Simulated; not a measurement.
Consider InSb wire along [110], 8 atoms a period, H-terminated.

The structure is that after relaxation.

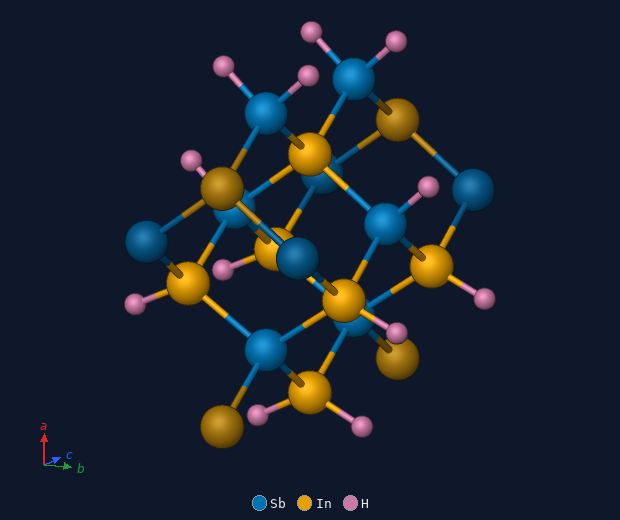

The structure (antimony blue, indium orange, hydrogen pink). Some periodic images of atoms are drawn too.

The cell holds 16 atoms: 4 Sb, 4 In and 8 H. Its edges and angles: a = 17.126 Å, b = 14.395 Å, c = 4.945 Å, α = 90.0°, β = 90.0°, γ = 90.0°. Vacuum lies along a and b. The structure's axis is c.

```xyz
16
Lattice="17.1260 0.0000 0.0000 0.0000 14.3950 0.0000 0.0000 0.0000 4.9452" Properties=species:S:1:pos:R:3
Sb    6.0842    7.1975    0.0000
In    7.6541    9.5311    0.0000
In    7.6541    4.8639    0.0000
Sb   12.4827    7.1975    0.0000
H    13.6304    8.4679    0.0000
H    13.6304    5.9271    0.0000
H     3.7037    8.7579    2.4726
H     3.7037    5.6371    2.4726
In    4.4709    7.1975    2.4726
Sb    9.2507    9.4626    2.4726
Sb    9.2507    4.9324    2.4726
H    10.3884   10.7517    2.4726
H    10.3884    3.6433    2.4726
In   10.9168    7.1975    2.4726
H     6.9323   11.1176    0.0000
H     6.9323    3.2774    0.0000
```

Computed with an electronic-structure code: DFT PBE, plane waves, PAW; relaxation at a fixed period; PAW set soft_1. Settings: stretch 1.03, cutoff 420 eV, 1×1×13 k-mesh, Fermi-Dirac occupations, smearing width 0.05 eV, PAW set soft 1. Values taken over the cell's volume include its vacuum. Spin-orbit coupling is left out.

Question: Predict the electronic bands.

The 120 valence electrons fill 60 bands exactly, which allows a gap. The path shows a direct gap of 1.02 eV (valence top at Γ, conduction bottom at Γ).

Electronic bands along the path, in eV, zero at the Fermi level; v1 is the highest filled band, c1 the lowest empty one:

```
point     v4     v3     v2     v1    c1    c2    c3    c4
    Γ  -1.42  -1.26  -1.12  -0.52  0.49  1.15  1.36  1.77
    Z  -1.99  -1.63  -1.37  -1.31  1.76  2.00  2.21  2.48
```

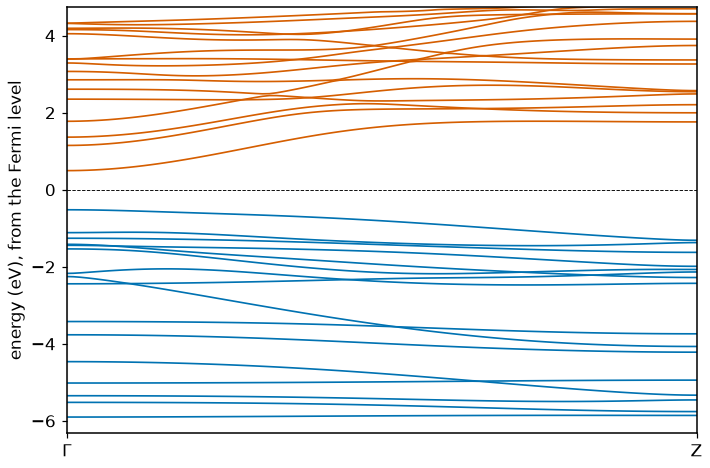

Electronic bands along the path; lines of filled and empty bands in two colours.

Run time: 3.6 min on 4 threads of Arm Neoverse V1, shared host (relaxation of atoms and bands, PBE, InSbH2, 16 atoms, k-mesh 1×1×13, cutoff 420 eV).

[Logs are printed without paths, hosts, clocks, repeated set-up lines and the standing remarks that a program may print on its own settings, such as how far it seeks lower states.]

[Hosts, paths, dates, database ids (printed as entryN), source tags and the programs' standing remarks are cut or masked in the printed files.]
